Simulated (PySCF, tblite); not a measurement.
# C₇H₇BF₂: geometry, infrared bands and NMR shifts

Wanted: the infrared bands and NMR shifts of C₇H₇BF₂ (`FB(F)[C@H]1CC12C=CC=C2`), by calculation.

The runs use tblite 0.8.0 and PySCF 2.14.0, with density-fitted response routines of our own; the level of theory stands in each step. All values are computed, except where a source is named. Atoms count from 0, in the outputs and in this text.

### Step 1. Starting geometry

17 atoms, charge 0, multiplicity 1; geometry from: force field or distance geometry start.

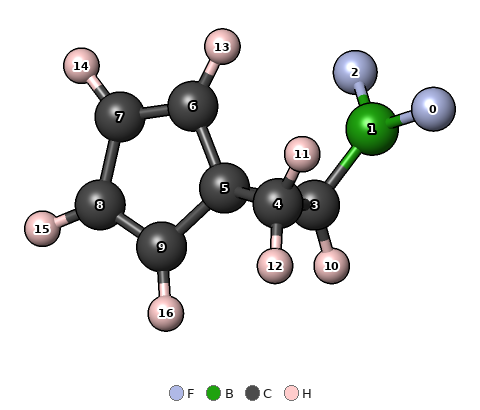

As it starts; fluorine light blue, boron green, carbon dark grey, hydrogen pink, atoms numbered; sticks join atoms by distance.

### Step 2. Optimising the geometry with GFN2-xTB

The job: settings as JSON, then the geometry in Å.

```
{"job": {"kind": "relax", "xc": "GFN2-xTB", "basis": "xTB"}, "charge": 0, "multiplicity": 1}
F      3.469100    -0.062700     0.601800
B      2.285600     0.682600     0.177500
F      2.064000     2.024400     0.645800
C      1.149000    -0.146500    -0.557300
C      0.787300    -1.440000     0.173000
C     -0.172200    -0.304200     0.161500
C     -0.430500     0.545000     1.337700
C     -1.695300     0.918200     1.277600
C     -2.327600     0.345600     0.078400
C     -1.433700    -0.374900    -0.580800
H      1.143800    -0.189500    -1.660200
H      1.438400    -1.673100     1.034900
H      0.587000    -2.301700    -0.523300
H      0.272700     0.825300     2.134600
H     -2.172600     1.566100     2.036600
H     -3.382900     0.517200    -0.182700
H     -1.589200    -0.919700    -1.515300
```

Launch:

```sh
> OMP_NUM_THREADS=1 python probes_run.py task.json out
```

This one command runs all jobs of the session in turn.

The program printed:

```text
step      E/eV     max force
  0    -796.09210    3.688
  1    -796.59125    2.621
  2    -796.80456    3.317
  3    -796.92537    0.689
  4    -796.96026    0.469
  5    -796.98207    0.355
  6    -796.99020    0.306
  7    -797.00238    0.268
  8    -797.00848    0.257
  9    -797.01459    0.254
 10    -797.01959    0.291
 11    -797.02519    0.238
 12    -797.03014    0.196
 13    -797.03455    0.163
 14    -797.03909    0.170
 15    -797.04428    0.197
 16    -797.04939    0.193
 17    -797.05340    0.185
 18    -797.05650    0.121
 19    -797.05957    0.126
 20    -797.06270    0.135
 21    -797.06565    0.172
 22    -797.06835    0.131
 23    -797.07064    0.110
 24    -797.07242    0.097
 25    -797.07389    0.112
 26    -797.07532    0.115
 27    -797.07707    0.086
 28    -797.07948    0.119
 29    -797.08255    0.124
 30    -797.08579    0.160
 31    -797.08882    0.143
 32    -797.09133    0.172
 33    -797.09395    0.209
 34    -797.09711    0.175
 35    -797.10222    0.210
 36    -797.10494    0.127
 37    -797.10895    0.184
 38    -797.11305    0.178
 39    -797.11646    0.157
 40    -797.11956    0.132
 41    -797.12044    0.276
 42    -797.12317    0.150
 43    -797.12498    0.140
 44    -797.13298    0.176
 45    -797.13882    0.231
 46    -797.14928    0.415
 47    -797.16020    0.253
 48    -797.16152    0.809
 49    -797.17537    0.186
 50    -797.17908    0.154
 51    -797.18425    0.405
 52    -797.18815    0.303
 53    -797.19440    0.130
 54    -797.19834    0.195
 55    -797.20140    0.150
 56    -797.20425    0.144
 57    -797.20866    0.183
 58    -797.21242    0.196
 59    -797.21582    0.137
 60    -797.21836    0.141
 61    -797.22046    0.098
 62    -797.22251    0.111
 63    -797.22377    0.109
 64    -797.22489    0.081
 65    -797.22556    0.060
 66    -797.22607    0.057
 67    -797.22643    0.053
 68    -797.22677    0.061
 69    -797.22716    0.064
 70    -797.22759    0.056
 71    -797.22793    0.038
 72    -797.22814    0.042
 73    -797.22828    0.037
 74    -797.22845    0.035
 75    -797.22865    0.034
 76    -797.22886    0.037
 77    -797.22907    0.040
 78    -797.22925    0.039
 79    -797.22943    0.033
 80    -797.22961    0.029
 81    -797.22981    0.033
 82    -797.23007    0.034
 83    -797.23040    0.040
 84    -797.23071    0.043
 85    -797.23094    0.035
 86    -797.23108    0.030
 87    -797.23118    0.030
 88    -797.23128    0.022
 89    -797.23141    0.015
 90    -797.23145    0.015
 91    -797.23151    0.015
 92    -797.23155    0.014
 93    -797.23160    0.016
 94    -797.23165    0.016
 95    -797.23170    0.019
 96    -797.23175    0.018
 97    -797.23181    0.020
 98    -797.23187    0.015
 99    -797.23192    0.013
100    -797.23195    0.015
101    -797.23199    0.014
102    -797.23206    0.019
103    -797.23215    0.020
104    -797.23222    0.016
105    -797.23226    0.011
106    -797.23228    0.010
```

Relaxation path: (not every step is listed)

| step | energy from step 0 (eV) | largest force (eV/Å) |
| --- | --- | --- |
| 0 | 0.0000 | 3.6876 |
| 1 | -0.4991 | 2.6215 |
| 2 | -0.7125 | 3.3167 |
| 3 | -0.8333 | 0.6891 |
| 4 | -0.8682 | 0.4690 |
| 5 | -0.8900 | 0.3548 |
| 6 | -0.8981 | 0.3065 |
| 7 | -0.9103 | 0.2676 |
| 8 | -0.9164 | 0.2566 |
| 17 | -0.9613 | 0.1854 |
| 26 | -0.9832 | 0.1147 |
| 35 | -1.0101 | 0.2098 |
| 44 | -1.0409 | 0.1757 |
| 53 | -1.1023 | 0.1304 |
| 62 | -1.1304 | 0.1111 |
| 71 | -1.1358 | 0.0378 |
| 80 | -1.1375 | 0.0292 |
| 89 | -1.1393 | 0.0151 |
| 98 | -1.1398 | 0.0150 |
| 101 | -1.1399 | 0.0145 |
| 102 | -1.1400 | 0.0193 |
| 103 | -1.1401 | 0.0205 |
| 104 | -1.1401 | 0.0163 |
| 105 | -1.1402 | 0.0109 |
| 106 | -1.1402 | 0.0099 |

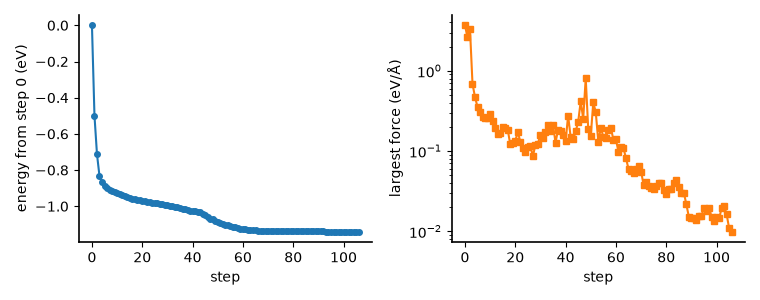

Energy and force, step by step.

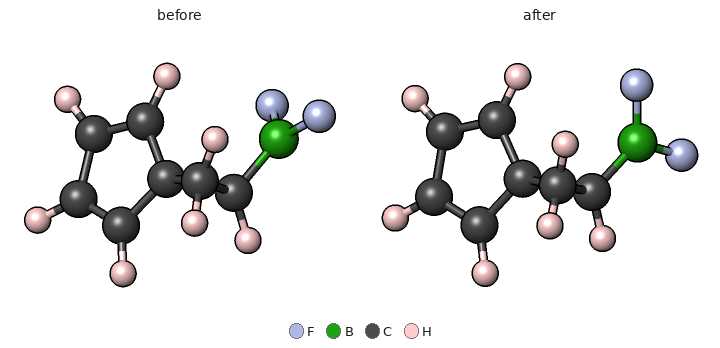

Before and after, at one scale.

Distances of close pairs at the start and the end, largest changes first:

| bond | before (Å) | after (Å) | change (Å) |
| --- | --- | --- | --- |
| F0–B1 | 1.462 | 1.320 | -0.142 |
| B1–F2 | 1.438 | 1.320 | -0.118 |
| C4–H12 | 1.126 | 1.079 | -0.047 |
| B1–C3 | 1.587 | 1.549 | -0.038 |
| C3–C5 | 1.512 | 1.547 | +0.035 |
| C7–H14 | 1.106 | 1.075 | -0.031 |
| C3–C4 | 1.529 | 1.501 | -0.028 |
| C6–H13 | 1.099 | 1.073 | -0.026 |

The end geometry stands in the next job.

### Step 3. Infrared spectrum with GFN2-xTB

The job: settings as JSON, then the geometry in Å.

```
{"job": {"kind": "ir", "xc": "GFN2-xTB", "basis": "xTB"}, "charge": 0, "multiplicity": 1}
F      2.688827     0.683597     1.359443
B      2.309557     0.745935     0.096972
F      2.974150     1.635560    -0.617070
C      1.210425    -0.153524    -0.521789
C      0.811024    -1.459336     0.100385
C     -0.152324    -0.313930     0.193369
C     -0.466587     0.371589     1.459262
C     -1.746591     0.775176     1.416098
C     -2.326555     0.389583     0.146183
C     -1.400349    -0.251974    -0.584621
H      1.112716    -0.099602    -1.600259
H      1.309753    -1.753469     1.011200
H      0.557189    -2.276160    -0.557642
H      0.240748     0.493824     2.256560
H     -2.281999     1.298566     2.187117
H     -3.342818     0.595173    -0.136862
H     -1.504165    -0.668979    -1.568794
```

The program printed:

```text
mode    cm-1     km/mol
  1      47.0      0.08
  2      80.8      0.68
  3     114.1      0.89
  4     173.6      2.72
  5     216.4      0.48
  6     306.9      0.85
  7     350.3      9.13
  8     479.2     17.13
  9     504.2     37.35
 10     549.1      2.67
 11     558.0      4.54
 12     598.1     30.64
 13     737.5      5.86
 14     785.4      0.73
 15     789.8      2.67
 16     799.3     22.47
 17     859.7      6.88
 18     871.7      0.50
 19     873.6      7.42
 20     907.4     15.64
 21     931.4      4.44
 22     946.8      8.06
 23    1028.6     21.17
 24    1047.8     14.86
 25    1060.6     14.59
 26    1078.9     12.84
 27    1093.9      3.72
 28    1109.2     11.22
 29    1192.6     45.42
 30    1213.7    121.19
 31    1273.9    329.32
 32    1283.0    279.78
 33    1309.6      1.91
 34    1339.4    158.01
 35    1405.4     32.21
 36    1460.4     22.48
 37    1534.5     28.82
 38    1621.0      0.90
 39    3049.5     15.96
 40    3089.3     12.24
 41    3106.6     11.45
 42    3130.8      5.72
 43    3137.7     37.89
 44    3149.0     45.11
 45    3162.3     17.84
```

The strongest bands and the atoms that carry them (share of the mass-weighted mode):

| cm⁻¹ | km/mol | atoms |
| --- | --- | --- |
| 504 | 37.4 | B1 39 %, C4 11 %, C3 10 % |
| 1193 | 45.4 | H10 20 %, C5 12 %, H13 12 %, H16 10 % |
| 1214 | 121.2 | H10 22 %, B1 22 % |
| 1274 | 329.3 | B1 49 %, F0 12 % |
| 1283 | 279.8 | B1 46 %, H10 13 % |
| 1339 | 158.0 | C3 15 %, C7 14 %, B1 12 %, H10 10 % |
| 3138 | 37.9 | H14 57 %, H16 20 % |
| 3149 | 45.1 | H16 56 %, H15 31 % |

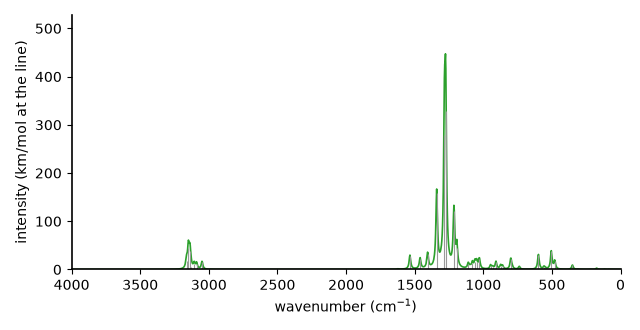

The infrared spectrum from these modes, unscaled. Lines are broadened to a width of 14 cm⁻¹ (Lorentzian).

### Step 4. NMR shieldings: PBE0/pcSseg-1

Same as in step 3 but for these lines:

```diff
@@ -1,2 +1,2 @@
-{"job": {"kind": "ir", "xc": "GFN2-xTB", "basis": "xTB"}, "charge": 0, "multiplicity": 1}
+{"job": {"kind": "nmr", "xc": "PBE0", "basis": "pcSseg-1"}, "charge": 0, "multiplicity": 1}
 F      2.688827     0.683597     1.359443
```

With the program's defaults for keys left out, this is: GIAO PBE0/pcSseg-1 NMR shielding, non-relativistic, gas phase.

The program printed:

```text
coarse grid: 15200 points
cycle   1  E = -494.8143787498  dE =  1.754e+00  |g| = 6.776e-01  |ddm| = 3.902e+00
cycle   2  E = -494.7681051085  dE =  4.627e-02  |g| = 9.045e-01  |ddm| = 1.049e+00
cycle   3  E = -494.8999256809  dE = -1.318e-01  |g| = 8.324e-02  |ddm| = 5.812e-01
cycle   4  E = -494.9011906008  dE = -1.265e-03  |g| = 3.861e-02  |ddm| = 1.008e-01
cycle   5  E = -494.9014984552  dE = -3.079e-04  |g| = 1.675e-02  |ddm| = 4.913e-02
cycle   6  E = -494.9015676309  dE = -6.918e-05  |g| = 2.814e-03  |ddm| = 1.665e-02
cycle   7  E = -494.9015694155  dE = -1.785e-06  |g| = 7.268e-04  |ddm| = 2.904e-03
final grid: 150480 points
cycle   8  E = -494.9693740239  dE = -7.460e-05  |g| = 7.785e-03  |ddm| = 4.498e-02
cycle   9  E = -494.9693701858  dE =  3.838e-06  |g| = 8.769e-03  |ddm| = 1.645e-02
cycle  10  E = -494.9693894677  dE = -1.928e-05  |g| = 1.143e-03  |ddm| = 8.998e-03
cycle  11  E = -494.9693897426  dE = -2.749e-07  |g| = 4.137e-04  |ddm| = 1.402e-03
cycle  12  E = -494.9693897816  dE = -3.903e-08  |g| = 1.392e-04  |ddm| = 4.400e-04
cycle  13  E = -494.9693897862  dE = -4.623e-09  |g| = 2.368e-05  |ddm| = 1.301e-04
cycle  14  E = -494.9693897863  dE = -1.218e-10  |g| = 7.089e-06  |ddm| = 2.601e-05
converged SCF energy = -494.9693897863

GIAO shielding tensors (ppm)
atom      isotropic    diamagn.    paramagn.     s11        s22        s33       span
  0 F      256.804     469.386    -212.582     91.667    298.806    379.940    288.273
  1 B       72.584     193.015    -120.432     43.375     80.236     94.141     50.766
  2 F      237.263     466.273    -229.010     58.778    292.455    360.556    301.777
  3 C      176.502     255.232     -78.729    156.205    175.937    197.365     41.160
  4 C      167.446     251.247     -83.801    153.998    170.467    177.872     23.874
  5 C      139.431     251.739    -112.308     94.810    138.927    184.555     89.745
  6 C       41.718     250.327    -208.610    -66.454     45.530    146.077    212.531
  7 C       48.456     254.926    -206.470    -54.718     51.822    148.264    202.983
  8 C       48.106     254.766    -206.660    -55.173     50.334    149.156    204.330
  9 C       40.078     249.492    -209.414    -62.819     45.611    137.442    200.261
 10 H       30.407      32.551      -2.145     23.118     28.462     39.641     16.523
 11 H       29.903      31.458      -1.555     24.316     27.314     38.080     13.764
 12 H       29.854      31.171      -1.317     23.834     26.559     39.170     15.336
 13 H       25.140      32.340      -7.199     22.613     23.703     29.104      6.490
 14 H       24.928      31.219      -6.290     23.248     23.448     28.089      4.841
 15 H       24.900      31.226      -6.326     23.362     23.527     27.811      4.450
 16 H       25.477      32.170      -6.693     23.585     23.781     29.066      5.481
```

It took 35 s on 1 thread of Arm Neoverse V2, shared host; peak memory 0.91 GiB.

The references, computed at this level on geometries of the same kind, shield at (ppm): ¹H TMS 31.72, ¹³C TMS 186.9, ¹⁹F CFCl3 170.9, ¹¹B BF3·OEt2 100.1. Their shielding less the atom's gives the shift. The references are single molecules in the gas phase, so shifts against H2O, NH3, PH3, H3PO4 or CFCl3 are not on the usual liquid scales and can be off by tens of ppm. Atoms listed in one row are averaged.

| atoms | environment | σ (ppm) | δ (ppm) | δ scaled to CDCl3 |
| --- | --- | --- | --- | --- |
| C9 | alkene CH | 40.1 | 146.8 | 141.4 |
| C6 | alkene CH | 41.7 | 145.2 | 139.8 |
| C8 | alkene CH | 48.1 | 138.8 | 133.6 |
| C7 | alkene CH | 48.5 | 138.5 | 133.2 |
| C5 | three-membered-ring carbon | 139.4 | 47.5 | 44.4 |
| C4 | three-membered-ring carbon | 167.4 | 19.5 | 17.1 |
| C3 | three-membered-ring carbon | 176.5 | 10.4 | 8.3 |
| H15 | hydrogen on an alkene CH | 24.90 | 6.82 | 6.53 |
| H14 | hydrogen on an alkene CH | 24.93 | 6.79 | 6.51 |
| H13 | hydrogen on an alkene CH | 25.14 | 6.58 | 6.31 |
| H16 | hydrogen on an alkene CH | 25.48 | 6.24 | 5.99 |
| H12 | hydrogen on a three-membered-ring carbon | 29.85 | 1.86 | 1.86 |
| H11 | hydrogen on a three-membered-ring carbon | 29.90 | 1.81 | 1.82 |
| H10 | hydrogen on a three-membered-ring carbon | 30.41 | 1.31 | 1.34 |
| F0, F2 | fluorine bonded to B | 247.0 | -76.1 | – |
| B1 | boron bonded to C, 2 F | 72.6 | 27.5 | – |

The scaled column applies a straight-line fit of computed shieldings to shifts measured in CDCl3, and one for carbons that bear F (root-mean-square error 0.16 ppm for H, 1.9 ppm for C).

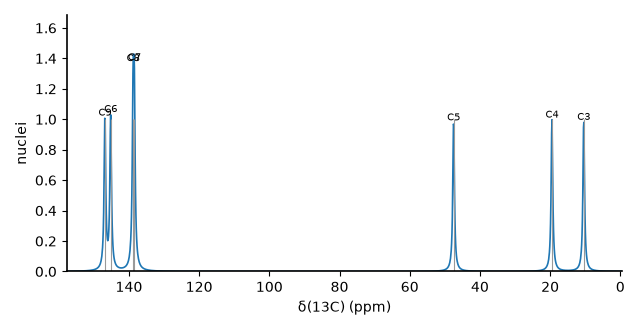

¹³C lines at the computed shifts, without couplings. Lines are broadened to a width of 0.55 ppm (Lorentzian).

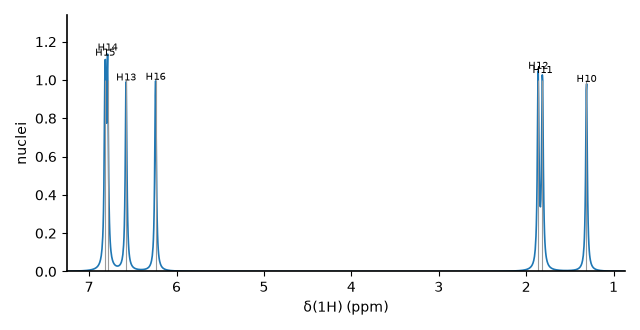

¹H lines at the computed shifts, without couplings. Lines are broadened to a width of 0.02 ppm (Lorentzian).

The run also stored atomic charges by several schemes (e):

| atoms | Mulliken | IAO | Hirshfeld | ESP fit |
| --- | --- | --- | --- | --- |
| F0, F2 | -0.29 | -0.32 | -0.14 | -0.31 |
| B1 | 0.80 | 0.73 | 0.31 | 0.76 |
| C3 | -0.37 | -0.31 | -0.11 | -0.37 |
| C4 | -0.03 | -0.25 | -0.07 | -0.34 |
| C5 | -0.37 | 0.03 | 0.01 | 0.53 |
| C6 | -0.04 | -0.18 | -0.06 | -0.45 |
| C7 | -0.07 | -0.17 | -0.06 | -0.09 |
| C8 | -0.07 | -0.17 | -0.06 | -0.11 |
| C9 | -0.01 | -0.17 | -0.06 | -0.49 |

IAO charges:

F0 -0.32; B1 0.73; F2 -0.31; C3 -0.31; C4 -0.25; C5 0.03; C6 -0.18; C7 -0.17; C8 -0.17; C9 -0.17; H10 0.17; H11 0.16; H12 0.16; H13 0.16; H14 0.16; H15 0.16; H16 0.15

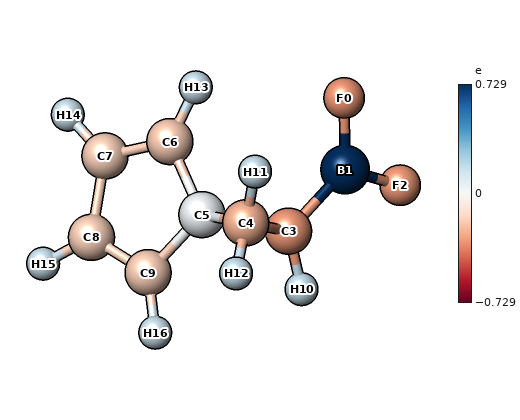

IAO charges, as colours on the atoms.

Mayer bond orders: F0–B1 1.09, B1–F2 1.13, B1–C3 0.96, C3–C4 0.94, C4–C5 0.87, C5–C6 1.05, C6–C7 1.75, C7–C8 1.12, C8–C9 1.75, C5–C3 0.80, C9–C5 1.05.

Ring of atoms C3, C4, C5: NICS(0) -43.0, NICS(1) -6.9, NICS(1)zz -22.3 ppm (means of both faces).

In rings of three or four atoms NICS is ruled by the nearby σ bonds, so it says little on aromaticity.

Ring of atoms C5, C6, C7, C8, C9: NICS(0) -2.8, NICS(1) -5.4, NICS(1)zz -11.4 ppm (means of both faces).

### Step 5. Summary of results

| quantity | value |
| --- | --- |
| strongest single infrared mode (GFN2-xTB) | 1274 cm⁻¹, 329 km/mol |
| zero-point energy (GFN2-xTB) | 77.7 kcal/mol |
| ¹³C shifts against TMS (PBE0/pcSseg-1) | 146.8, 145.2, 138.8, 138.5, 47.5, 19.5, 10.4 ppm |
| ¹H shifts against TMS (PBE0/pcSseg-1) | 6.82, 6.79, 6.58, 6.24, 1.86, 1.81, 1.31 ppm |
| ¹⁹F shifts against CFCl3 (PBE0/pcSseg-1, means over atoms taken as alike) | -76.1 ppm |
| ¹¹B shifts against BF3·OEt2 (PBE0/pcSseg-1) | 27.5 ppm |

What this shows: The optimisation took 106 steps and gained 1.140 eV; among the close pairs (by a distance rule), F0–B1 changed most, from 1.462 to 1.320 Å. No mode is imaginary among the 45: a minimum at this level. The strongest single mode, at 1274 cm⁻¹, is spread over many atoms; the largest shares are those of B1, F0. Unscaled tight-binding wavenumbers are off by several per cent, some by more. Its intensities can rank the bands wrongly. At PBE0/pcSseg-1: The largest span, 295 ppm, is at F0, F2, where the paramagnetic term is -221 ppm.
